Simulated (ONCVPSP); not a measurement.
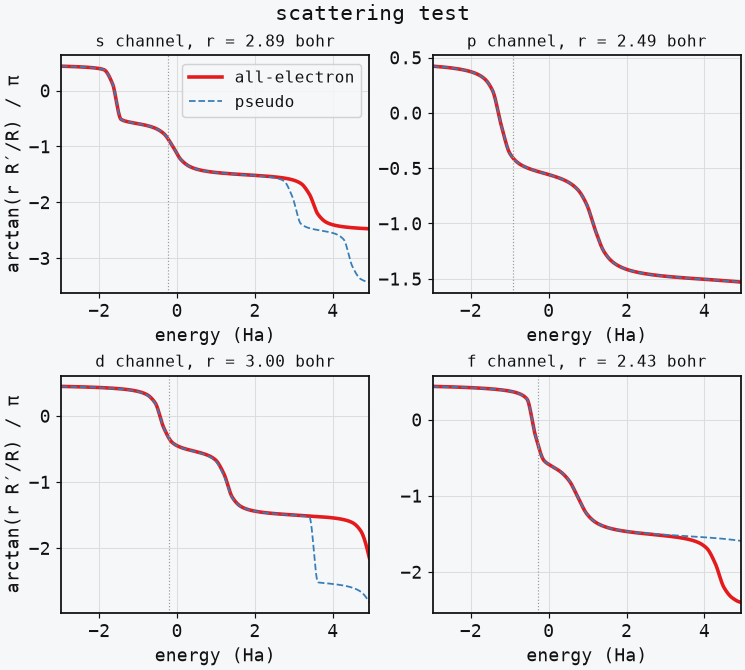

Unwrapped phase arctan(r R′/R) in units of π against energy, all-electron (solid) and pseudo (dashed); the pseudo phase is matched to the all-electron one at the reference energy. Here R(r) is the radial function. A near-vertical step is a level narrower than the spacing of the points behind the curves. The dotted line marks the reference energy of the channel.

- Ghost states: Going away from the reference energies, the phases part by more than π/2 in: s at about 3.1 Ha (above its reference energy, pseudo phase lower); d at about 3.5 Ha (above its reference energy, pseudo phase lower, at the flagged ghost); f at about 4.4 Ha (above its reference energy, pseudo phase higher). Such a step is either a state that only one of the two atoms has or an ordinary level shifted in energy. The separate test gives: no bound ghost flagged; GHOST(+) flagged for s at 99.1 eV, d at 95.8 eV.
- First channel to depart above its reference energy: the d channel: its phase error passes 0.05 rad 1.2 Ha above its reference energy, against 2.7 Ha for s.
- Range over which the phases agree within 0.05 rad: s: up to about 2.5 Ha; p: over the whole range drawn; d: up to about 1.0 Ha; f: up to about 3.1 Ha.

# Pseudopotential generation for La

Lanthanum (La, Z = 57), core [Kr] 4d10, reference valence 5s2 5p6 5d1 6s1.5 (an ion of charge +0.5), valence charge 11. Computed at this level: ONCV potential, LDA (Perdew-Zunger), scalar-relativistic, made with ONCVPSP 4.0.1.

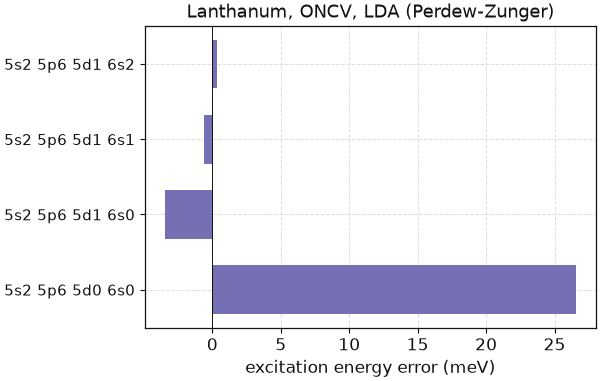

Errors, all-electron minus pseudo, of the energies of valence configurations relative to the unpolarised reference 5s2 5p6 5d1 6s1.5.

- Worst configuration: 5s2 5p6 5d0 6s0 (charge +3): the error is +27 meV on an all-electron energy of +33.93 eV relative to the reference, or 0.078 %.
- Errors in meV: 5s2 5p6 5d1 6s2: +0.3; 5s2 5p6 5d1 6s1: -0.6; 5s2 5p6 5d1 6s0: -3.4; 5s2 5p6 5d0 6s0: +27.
- Configurations within 10 meV and within 50 meV: 3 and 4 of 4.

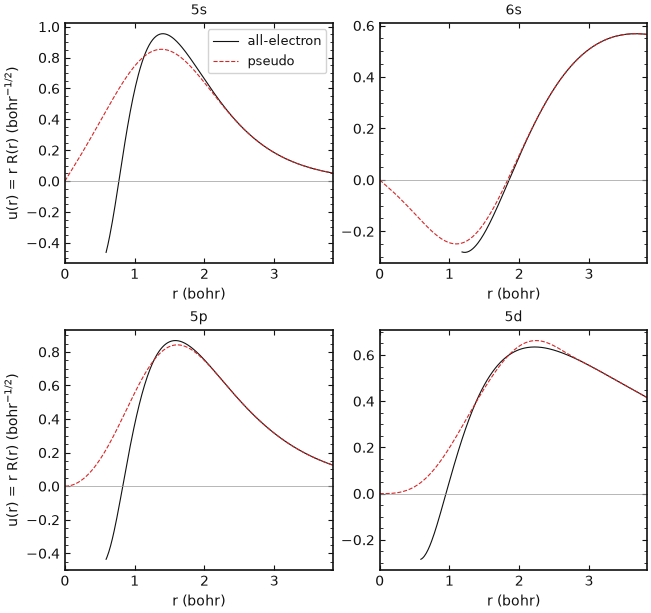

All-electron valence functions (solid) with their pseudo partners (dashed). The innermost oscillations of some all-electron curves aren't drawn. Reference configuration 5s2 5p6 5d1 6s1.5.

- Matching radii: 5s at 2.85 bohr; 6s at 2.85 bohr; 5p at 2.45 bohr; 5d at 2.95 bohr. The curves merge smoothly, so the plot gives these only roughly.
- Nodes of the pseudo-waves: 5s has no node; 6s has a node at about 1.8 bohr; 5p has no node; 5d has no node. A node in 6s is expected, since a lower shell of the same l is also in the valence and the two must stay orthogonal.
- Cutoffs needed: 10 Ha (loose) and 20 Ha (tight), as the cutoffs at which the residual kinetic energy of the hardest occupied pseudo-wave falls to 1 and 0.1 mHa per electron.

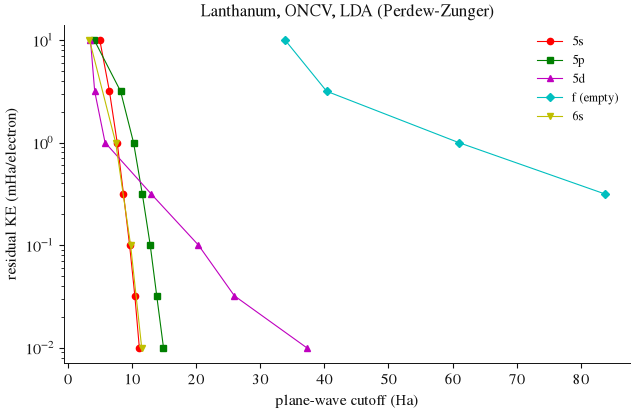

Residual kinetic energy of the pseudo-waves (the first of each channel, and further valence shells) beyond the plane-wave cutoff, as the generator prints it.

- Hardest wave at 1 mHa per electron: f (empty), with rc = 2.40 bohr and qcut = 4.5 1/bohr. The optimisation minimises, but can't always remove, the kinetic energy above qcut²/2 = 10.1 Ha, and a larger rc would as a rule soften the wave at some cost in transferability.
- Cutoffs for 1 mHa per electron: f (empty): 61 Ha; 5p: 10 Ha; 5s: 7.7 Ha; 6s: 7.5 Ha; 5d: 5.8 Ha.
- Cutoffs for the occupied states: 10 Ha for 1 mHa and 20 Ha for 0.1 mHa per electron. The first is set by 5p.

Input and output of the run follow.

### Input file
```
# ATOM AND REFERENCE CONFIGURATION
# atsym  z   nc   nv     iexc    psfile
  La 57.00    9    4        3      upf
#
#   n    l    f
    1    0    2.00
    2    0    2.00
    2    1    6.00
    3    0    2.00
    3    1    6.00
    3    2   10.00
    4    0    2.00
    4    1    6.00
    4    2   10.00
    5    0    2.00
    5    1    6.00
    5    2    1.00
    6    0    1.50
#
# PSEUDOPOTENTIAL AND OPTIMIZATION
# lmax
    3
#
#   l,   rc,      ep,       ncon, nbas, qcut
    0    2.85    0.00    4    8    5.50
    1    2.45    0.00    4    8    6.00
    2    2.95    0.00    3    7    3.00
    3    2.40    0.12    3    7    4.50
#
# LOCAL POTENTIAL
# lloc, lpopt,  rc(5),   dvloc0
    4    5    1.55    4.00
#
# VANDERBILT-KLEINMAN-BYLANDER PROJECTORs
# l, nproj, debl
    0    2    3.70
    1    3    2.40
    2    3    2.10
    3    2    1.50
#
# MODEL CORE CHARGE
# icmod, fcfact, rcfact
    0    0.00    0.00
#
# LOG DERIVATIVE ANALYSIS
# epsh1, epsh2, depsh
   -3.00    5.00    0.02
#
# OUTPUT GRID
# rlmax, drl
    6.00    0.01
#
# TEST CONFIGURATIONS
# ncnf
    4
# nvcnf
#   n    l    f
    4
    5    0    2.00
    5    1    6.00
    5    2    1.00
    6    0    2.00
#
    4
    5    0    2.00
    5    1    6.00
    5    2    1.00
    6    0    1.00
#
    4
    5    0    2.00
    5    1    6.00
    5    2    1.00
    6    0    0.00
#
    4
    5    0    2.00
    5    1    6.00
    5    2    0.00
    6    0    0.00
#
```

Command:
```bash
oncvpsp.x < La.dat > La.out
```

### Log (extracts)
```
ONCVPSP  (Optimized Norm-Conservinng Vanderbilt PSeudopotential)
scalar-relativistic version 4.0.1

#   n    l    f        energy (Ha)
    1    0    2.00    -1.4227518E+03
    2    0    2.00    -2.2661596E+02
    2    1    6.00    -2.0322024E+02
    3    0    2.00    -4.8535869E+01
    3    1    6.00    -4.1064349E+01
    3    2   10.00    -3.0300847E+01
    4    0    2.00    -9.8712929E+00
    4    1    6.00    -7.4393364E+00
    4    2   10.00    -3.9195528E+00
    5    0    2.00    -1.5390627E+00
    5    1    6.00    -9.2901192E-01
    5    2    1.00    -2.1470876E-01
    6    0    1.50    -2.2565778E-01

Reference configufation results
  iterations    24
  all-electron total energy (Ha)   -8.48678280D+03

Begin loop to  construct optimized pseudo wave functions
and semi-local pseudopoentials for all angular momenta

Calculating optimized projector #   1

 for l=   0

    Fraction of norm inside rc  0.982575
    Optimizing pswf for qcut=   5.50 a_B^-1,  ecut=  15.11 Ha
    Residual kinetic energy error=  8.95D-09 Ha

    Energy error per electron        Cutoff
         Ha          eV             Ha
         0.01000     0.27211        5.00
         0.00100     0.02721        7.72
         0.00010     0.00272        9.65
         0.00001     0.00027       11.17

Calculating optimized projector #   2

 for l=   0

    Fraction of norm inside rc  0.145783
    Optimizing pswf for qcut=   5.50 a_B^-1,  ecut=  15.11 Ha
    Residual kinetic energy error=  1.64D-08 Ha

    Energy error per electron        Cutoff
         Ha          eV             Ha
         0.01000     0.27211        3.40
         0.00100     0.02721        7.48
         0.00010     0.00272        9.81
         0.00001     0.00027       11.54

   Wellstate for l =  1  n =  7
     eigenvalue =   1.4710
     asymptotic potential =   1.9710
     half-point radius =  4.0886

   Wellstate for l =  1  n =  9
     eigenvalue =   3.8710
     asymptotic potential =   4.3710
     half-point radius =  4.6489

Calculating optimized projector #   1

 for l=   1

    Fraction of norm inside rc  0.858532
    Optimizing pswf for qcut=   5.99 a_B^-1,  ecut=  17.95 Ha
    Residual kinetic energy error=  1.07D-07 Ha

    Energy error per electron        Cutoff
         Ha          eV             Ha
         0.01000     0.27211        4.14
         0.00100     0.02721       10.27
         0.00010     0.00272       12.87
         0.00001     0.00027       14.94

Calculating optimized projector #   2

 for l=   1

    Fraction of norm inside rc  0.182322
    Optimizing pswf for qcut=   5.99 a_B^-1,  ecut=  17.95 Ha
    Residual kinetic energy error=  3.17D-06 Ha

    Energy error per electron        Cutoff
         Ha          eV             Ha
         0.01000     0.27211        7.48
         0.00100     0.02721       12.57
         0.00010     0.00272       15.21
         0.00001     0.00027       17.01

Calculating optimized projector #   3

 for l=   1

    Fraction of norm inside rc  0.108334
    Optimizing pswf for qcut=   5.99 a_B^-1,  ecut=  17.95 Ha
    Residual kinetic energy error=  6.03D-05 Ha

    Energy error per electron        Cutoff
         Ha          eV             Ha
         0.01000     0.27211       10.66
         0.00100     0.02721       14.67
         0.00010     0.00272       17.36
         0.00001     0.00027       26.82

   Wellstate for l =  2  n =  8
     eigenvalue =   1.8853
     asymptotic potential =   2.3853
     half-point radius =  5.7752

   Wellstate for l =  2  n =  9
     eigenvalue =   3.9853
     asymptotic potential =   4.4853
     half-point radius =  5.0017

Calculating optimized projector #   1

 for l=   2

    Fraction of norm inside rc  0.600891
    Optimizing pswf for qcut=   3.00 a_B^-1,  ecut=   4.49 Ha
    Residual kinetic energy error=  1.99D-03 Ha

    Energy error per electron        Cutoff
         Ha          eV             Ha
         0.01000     0.27211        3.55
         0.00100     0.02721        5.83
         0.00010     0.00272       20.38
         0.00001     0.00027       37.24

Calculating optimized projector #   2

 for l=   2

    Fraction of norm inside rc  0.179227
    Optimizing pswf for qcut=   3.00 a_B^-1,  ecut=   4.49 Ha
    Residual kinetic energy error=  3.93D-02 Ha

    Energy error per electron        Cutoff
         Ha          eV             Ha
         0.01000     0.27211        5.46
         0.00100     0.02721       14.32
         0.00010     0.00272       27.97
         0.00001     0.00027       45.20

Calculating optimized projector #   3

 for l=   2

    Fraction of norm inside rc  0.145253
    Optimizing pswf for qcut=   3.00 a_B^-1,  ecut=   4.49 Ha
    Residual kinetic energy error=  9.56D-01 Ha

    Energy error per electron        Cutoff
         Ha          eV             Ha
         0.01000     0.27211        7.36
         0.00100     0.02721       11.68
         0.00010     0.00272       35.83
         0.00001     0.00027       59.71

WARNING wellstate: localized bound state found for n= 4 l= 3
WARNING this state with energy -0.27187038
WARNING will be used for the first projector

   Wellstate for l =  3  n =  6
     eigenvalue =   1.2281
     asymptotic potential =   1.7281
     half-point radius =  4.7076

Calculating optimized projector #   1

 for l=   3

    Fraction of norm inside rc  0.944109
    Optimizing pswf for qcut=   4.50 a_B^-1,  ecut=  10.12 Ha
    Residual kinetic energy error=  6.68D-02 Ha

    Energy error per electron        Cutoff
         Ha          eV             Ha
         0.01000     0.27211       33.89
         0.00100     0.02721       60.94

Calculating optimized projector #   2

 for l=   3

    Fraction of norm inside rc  0.245402
    Optimizing pswf for qcut=   4.50 a_B^-1,  ecut=  10.12 Ha
    Residual kinetic energy error=  2.87D-01 Ha

    Energy error per electron        Cutoff
         Ha          eV             Ha
         0.01000     0.27211       44.66
         0.00100     0.02721       64.17

Construct Vanderbilt / Kleinmman-Bylander projectors

B matrix Hermiticity error, ll=   0
   1   2    9.4034E-05

  Orthonormal projector coefficients  3.5640E+00  7.9228E-01

B matrix Hermiticity error, ll=   1
   1   2   -2.1311E-04
   1   3   -2.8787E-04
   2   3   -1.5411E-04

  Orthonormal projector coefficients  4.6187E+00  1.1743E+00  2.0548E-01

B matrix Hermiticity error, ll=   2
   1   2    8.1491E-05
   1   3   -1.2411E-04
   2   3    1.1713E-04

  Orthonormal projector coefficients -4.7748E+00  1.5201E+00 -1.0867E+00

B matrix Hermiticity error, ll=   3
   1   2   -1.6252E-04

  Orthonormal projector coefficients -7.2616E+00 -3.1632E+00

Pseudoatom total energy  -31.675761

Diagnostic tests using Vanderbilt-Kleinman-Bylander pseudopotentials
  1 or more projectors used as specified by nproj input data

   l    rcore       rmatch      e in        delta e   norm test  slope test

   0   2.8576579   2.9444226  -1.5390627   0.0000005   1.0001064   1.0000971
   0   2.8576579   2.9444226  -0.2256578   0.0000004   1.0000162   1.0000129

   1   2.4607116   2.5354241  -0.9290119  -0.0000007   1.0000787   1.0000838
   1   2.4607116   2.5354241   1.4709881   0.0000254   1.0001723   1.0001723
   1   2.4607116   2.5354241   3.8709881   0.0000054   1.0003415   1.0003415

   2   2.9620891   3.0520246  -0.2147088  -0.0000435   0.9999843   0.9996230
   2   2.9620891   3.0520246   1.8852912  -0.0001354   1.0009814   1.0009814
   2   2.9620891   3.0520246   3.9852912   0.0002563   1.0014641   1.0014641

   3   2.4025299   2.4754759  -0.2718704  -0.0002818   0.9987523   0.9983098
   3   2.4025299   2.4754759   1.2281296  -0.0014663   1.0003085   1.0003085

 Testing for bound ghosts
   n   l    E NL Schr. Eq   E Basis Diag.   E Cutoff

   1   0       -1.539062       -1.539024     32.52
   2   0       -0.225657       -0.221181     32.52

   2   1       -0.929013       -0.929007     65.44

   3   2       -0.214752       -0.214141     39.24

   4   3       -0.272152       -0.270701     51.48

 Testing for highly-localized positive-energy ghosts
       l    <radius>/rc     E Basis Diag.   E Cutoff

       0        0.948444        3.640502     32.52  WARNING - GHOST(+)

       2        0.555287        3.522140     39.24  WARNING - GHOST(+)

Test configuration 0

   n   l     f        eae           eps        diff
   1   0  2.0000-1422.75177853
   2   0  2.0000 -226.61596094
   2   1  6.0000 -203.22024052
   3   0  2.0000  -48.53586890
   3   1  6.0000  -41.06434927
   3   2 10.0000  -30.30084704
   4   0  2.0000   -9.87129292
   4   1  6.0000   -7.43933637
   4   2 10.0000   -3.91955276
   5   0  2.0000   -1.53906268   -1.53906220    4.82D-07
   5   1  6.0000   -0.92901192   -0.92901267   -7.42D-07
   5   2  1.0000   -0.21470876   -0.21475228   -4.35D-05
   6   0  1.5000   -0.22565778   -0.22565734    4.35D-07

    Total energies and differences
      AE_ref= -8.48678280D+03  AE_tst= -8.48678280D+03  dif=  0.00D+00
      PS_ref= -3.16757612D+01  PS_tst= -3.16757612D+01  dif=  1.07D-14
      PSP excitation error= -1.07D-14

Test configuration 1

   n   l     f        eae           eps        diff
   1   0  2.0000-1422.64730521
   2   0  2.0000 -226.51181794
   2   1  6.0000 -203.11608430
   3   0  2.0000  -48.43170332
   3   1  6.0000  -40.96018463
   3   2 10.0000  -30.19670043
   4   0  2.0000   -9.76723414
   4   1  6.0000   -7.33530009
   4   2 10.0000   -3.81557415
   5   0  2.0000   -1.43562031   -1.43531124    3.09D-04
   5   1  6.0000   -0.82594273   -0.82582764    1.15D-04
   5   2  1.0000   -0.11788758   -0.11795275   -6.52D-05
   6   0  2.0000   -0.14030106   -0.14029638    4.68D-06

    Total energies and differences
      AE_ref= -8.48678280D+03  AE_tst= -8.48687403D+03  dif= -9.12D-02
      PS_ref= -3.16757612D+01  PS_tst= -3.17669983D+01  dif= -9.12D-02
      PSP excitation error=  1.18D-05

Test configuration 2

   n   l     f        eae           eps        diff
   1   0  2.0000-1422.86662875
   2   0  2.0000 -226.73041091
   2   1  6.0000 -203.33470520
   3   0  2.0000  -48.65031324
   3   1  6.0000  -41.17879235
   3   2 10.0000  -30.41527410
   4   0  2.0000   -9.98552582
   4   1  6.0000   -7.55353155
   4   2 10.0000   -4.03365700
   5   0  2.0000   -1.65217449   -1.65256321   -3.89D-04
   5   1  6.0000   -1.04143421   -1.04157563   -1.41D-04
   5   2  1.0000   -0.31936974   -0.31937650   -6.76D-06
   6   0  1.0000   -0.31616967   -0.31618459   -1.49D-05

    Total energies and differences
      AE_ref= -8.48678280D+03  AE_tst= -8.48664755D+03  dif=  1.35D-01
      PS_ref= -3.16757612D+01  PS_tst= -3.15404811D+01  dif=  1.35D-01
      PSP excitation error= -2.28D-05

Test configuration 3

   n   l     f        eae           eps        diff
   1   0  2.0000-1423.12248008
   2   0  2.0000 -226.98520513
   2   1  6.0000 -203.58953427
   3   0  2.0000  -48.90502328
   3   1  6.0000  -41.43349845
   3   2 10.0000  -30.66995071
   4   0  2.0000  -10.23949720
   4   1  6.0000   -7.80738065
   4   2 10.0000   -4.28722211
   5   0  2.0000   -1.90235590   -1.90381809   -1.46D-03
   5   1  6.0000   -1.28915535   -1.28969280   -5.37D-04
   5   2  1.0000   -0.54634785   -0.54624957    9.83D-05

    Total energies and differences
      AE_ref= -8.48678280D+03  AE_tst= -8.48623772D+03  dif=  5.45D-01
      PS_ref= -3.16757612D+01  PS_tst= -3.11305463D+01  dif=  5.45D-01
      PSP excitation error= -1.26D-04

Test configuration 4

   n   l     f        eae           eps        diff
   1   0  2.0000-1423.51441437
   2   0  2.0000 -227.38106780
   2   1  6.0000 -203.98514177
   3   0  2.0000  -49.29862096
   3   1  6.0000  -41.82709426
   3   2 10.0000  -31.06412173
   4   0  2.0000  -10.62918609
   4   1  6.0000   -8.19665891
   4   2 10.0000   -4.67578552
   5   0  2.0000   -2.27490304   -2.27232151    2.58D-03
   5   1  6.0000   -1.65052411   -1.64798363    2.54D-03

    Total energies and differences
      AE_ref= -8.48678280D+03  AE_tst= -8.48553578D+03  dif=  1.25D+00
      PS_ref= -3.16757612D+01  PS_tst= -3.04297101D+01  dif=  1.25D+00
      PSP excitation error=  9.75D-04
```

### Results in brief

- outcome: generated
- cutoffs needed: 10 Ha and 20 Ha (the cutoffs at which the residual kinetic energy of the hardest occupied pseudo-wave falls to 1 and 0.1 mHa per electron); the channels without a valence shell are harder: f needs 61 Ha for 1 mHa
- ghost test: no bound ghost flagged; GHOST(+) flagged for s at 99.1 eV, d at 95.8 eV
- largest excitation error: +27 meV (all-electron minus pseudo) for 5s2 5p6 5d0 6s0, out of 4 test configurations
- range over which the phases arctan(r R′/R) at the test radius agree within 0.05 rad (a looser test near the poles than one of phase shifts): s: up to about 2.5 Ha; p: over the whole range computed; d: up to about 1.0 Ha; f: up to about 3.1 Ha
- hardware: 1 CPU thread, shared host
- wall time: 9.3 s

### Notes

Warnings of the program, in the generation or the tests: wellstate: localized bound state found for n= 4 l= 3.
